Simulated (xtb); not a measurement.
# GFN1-xTB run of C2H6MgSe (SMILES [CH3][Mg][Se]C)

Aim: the energy change on altering one bond length of C2H6MgSe at GFN1-xTB, from 2 runs. 

The results are computed with xtb 6.7.1.

10 further runs of the same task are left out: 10 set aside as unsound or not needed.

### 1 The molecule

C2H6MgSe: 10 atoms, total charge 0, spin state singlet. SMILES: `[CH3][Mg][Se]C`. The shape comes from GFN2-xTB, which is rough for such elements, and wasn't checked as a minimum.

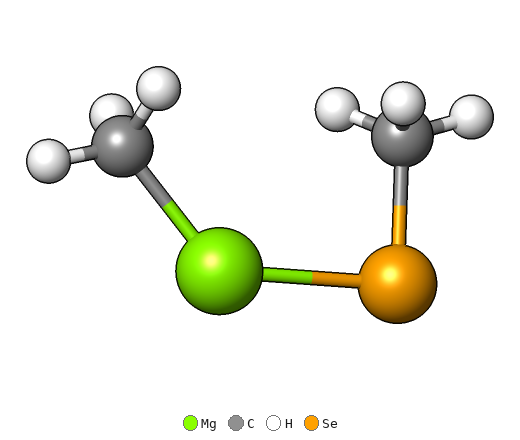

The structure, seen from a chosen angle (magnesium green, carbon grey, hydrogen white, selenium orange).

### 2 Energy and gradient at GFN1-xTB

coord reads:

```
$coord
      1.095266364572     -3.006440880712     -0.625858395215  mg
      0.652352355482     -1.891294597309      3.163250354534  c
     -1.356048569770     -1.640735810445      3.561585724343  h
      1.585404629516     -0.068030140487      3.410086380932  h
      1.416500908497     -3.189744314801      4.556696604310  h
      0.116936252592     -0.787751232311     -4.599007572240  se
     -0.756759723868      2.235886156135     -2.619538353956  c
     -1.993679958741      1.703682587656     -1.056319109143  h
     -1.729231684861      3.533202037952     -3.877340062507  h
      0.969278323843      3.111226194323     -1.913536673796  h
$end
```

Run with:

```bash
$ xtb coord --grad -c 0 --gfn 1 --json | tee coord.out
```

Standard output:

```text
* xtb version 6.7.1
[...]
          :  # basis functions                  34          :
[...]
          :  # electrons                        22          :
[...]
          :  Hamiltonian                  GFN1-xTB          :
[...]
          :  net charge                          0          :
          :  unpaired electrons                  0          :
[...]
   *** convergence criteria satisfied after 12 iterations ***
[...]
         ::                     SUMMARY                     ::
         :::::::::::::::::::::::::::::::::::::::::::::::::::::
         :: total energy             -11.499114791978 Eh    ::
         :: gradient norm              0.018303414186 Eh/a0 ::
         :: HOMO-LUMO gap              2.605576455533 eV    ::
         ::.................................................::
         :: SCC energy               -11.606713667174 Eh    ::
         :: -> electrostatic           0.008054655318 Eh    ::
         :: repulsion energy           0.110859546234 Eh    ::
         :: dispersion energy         -0.003260671038 Eh    ::
         :: halogen bond corr.         0.000000000000 Eh    ::
         :: add. restraining           0.000000000000 Eh    ::
         :: total charge              -0.000000000000 e     ::
         :::::::::::::::::::::::::::::::::::::::::::::::::::::
[...]
        11        2.0000           -0.3658311              -9.9548 (HOMO)
        12                         -0.2700779              -7.3492 (LUMO)
[...]
     #   Z sym  total        # sym  WBO       # sym  WBO       # sym  WBO
 ---------------------------------------------------------------------------
     1  12      1.891 --     6      0.904     2      0.764
     2   6      3.908 --     5      0.968     3      0.948     4      0.946
                             1      0.764     6      0.273
     3   1      1.000 --     2      0.948
     4   1      1.000 --     2      0.946
     5   1      0.999 --     2      0.968
     6  34      2.157 --     7      0.970     1      0.904     2      0.273
     7   6      3.996 --     9      0.997    10      0.993     8      0.978
                             6      0.970
     8   1      1.008 --     7      0.978
     9   1      1.012 --     7      0.997
    10   1      1.012 --     7      0.993
 ---------------------------------------------------------------------------
[...]
          | TOTAL ENERGY              -11.499114791978 Eh   |
          | GRADIENT NORM               0.018303414186 Eh/α |
          | HOMO-LUMO GAP               2.605576455533 eV   |
           -------------------------------------------------
[...]
```

Standard error:

```text
normal termination of xtb
```

Wall time 0.034 s (1 thread of Arm Neoverse N1, shared host).

### 3 The distorted shape at the same level

xtb.inp reads:

```
$chrg 0
$spin 0
$end
```

start.xyz reads:

```xyz
10

Mg     0.90686    -1.45013    -0.74479
C      0.67248    -0.86002     1.26032
H     -0.39032    -0.72743     1.47111
H      1.16623     0.10481     1.39094
H      1.07685    -1.54713     1.99770
Se     0.38915    -0.27605    -2.84729
C     -0.07319     1.32399    -1.79980
H     -1.05501     0.90155    -0.55898
H     -0.58780     2.01050    -2.46540
H      0.84019     1.78720    -1.42620
```

Run with:

```bash
$ xtb start.xyz -I xtb.inp --grad --json --gfn 1 -P 1 > start.out
```

Standard output:

```text
* xtb version 6.7.1
[...]
          :  # basis functions                  34          :
[...]
          :  # electrons                        22          :
[...]
          :  Hamiltonian                  GFN1-xTB          :
[...]
          :  net charge                          0          :
          :  unpaired electrons                  0          :
[...]
   *** convergence criteria satisfied after 14 iterations ***
[...]
         ::                     SUMMARY                     ::
         :::::::::::::::::::::::::::::::::::::::::::::::::::::
         :: total energy             -11.428754014119 Eh    ::
         :: gradient norm              0.104596663488 Eh/a0 ::
         :: HOMO-LUMO gap              2.662195963621 eV    ::
         ::.................................................::
         :: SCC energy               -11.519771311720 Eh    ::
         :: -> electrostatic           0.007653585426 Eh    ::
         :: repulsion energy           0.094685504121 Eh    ::
         :: dispersion energy         -0.003668206519 Eh    ::
         :: halogen bond corr.         0.000000000000 Eh    ::
         :: add. restraining           0.000000000000 Eh    ::
         :: total charge              -0.000000000000 e     ::
         :::::::::::::::::::::::::::::::::::::::::::::::::::::
[...]
        11        2.0000           -0.3676490             -10.0042 (HOMO)
        12                         -0.2698151              -7.3420 (LUMO)
[...]
     #   Z sym  total        # sym  WBO       # sym  WBO       # sym  WBO
 ---------------------------------------------------------------------------
     1  12      1.935 --     6      0.864     2      0.775
     2   6      3.916 --     5      0.967     3      0.950     4      0.948
                             1      0.775     6      0.254
     3   1      1.002 --     2      0.950
     4   1      1.001 --     2      0.948
     5   1      1.000 --     2      0.967
     6  34      2.167 --     7      1.007     1      0.864     2      0.254
     7   6      3.982 --     6      1.007     9      1.001    10      0.995
                             8      0.879
     8   1      0.998 --     7      0.879
     9   1      1.020 --     7      1.001
    10   1      1.023 --     7      0.995
 ---------------------------------------------------------------------------
[...]
          | TOTAL ENERGY              -11.428754014119 Eh   |
          | GRADIENT NORM               0.104596663488 Eh/α |
          | HOMO-LUMO GAP               2.662195963621 eV   |
           -------------------------------------------------
[...]
```

Standard error:

```text
normal termination of xtb
```

Wall time 0.034 s (1 thread of Arm Neoverse N1, shared host).

### 4 Outcome

At GFN1-xTB:

| quantity | value |
| --- | --- |
| first shape: total energy | -11.49911 Eh |
| first shape: dipole moment | 1.45 D |
| first shape: HOMO energy | -9.95 eV |
| first shape: LUMO energy | -7.35 eV |
| first shape: HOMO–LUMO gap | 2.61 eV |
| first shape: dispersion energy | -8.56 kJ/mol |
| first shape: largest force on an atom | 0.671 eV/Å |
| distorted shape: total energy | -11.42875 Eh |
| distorted shape: dipole moment | 1.64 D |
| distorted shape: HOMO energy | -10.00 eV |
| distorted shape: LUMO energy | -7.34 eV |
| distorted shape: HOMO–LUMO gap | 2.66 eV |
| distorted shape: dispersion energy | -9.63 kJ/mol |
| distorted shape: largest force on an atom | 4.226 eV/Å |
| energy change with the C7–H8 bond stretched from 1.092 to 1.638 Å | 1.915 eV |

In words: With the C7–H8 bond stretched from 1.092 to 1.638 Å the energy rises by 1.91 eV (44 kcal/mol). The first shape isn't relaxed at this level, so the change isn't measured from a minimum. The largest force (first shape) is 0.67 eV/Å: the shape isn't a stationary point for this species at this level. Mulliken charges (distorted shape) run from -0.28 on C2 to +0.28 on Mg1.
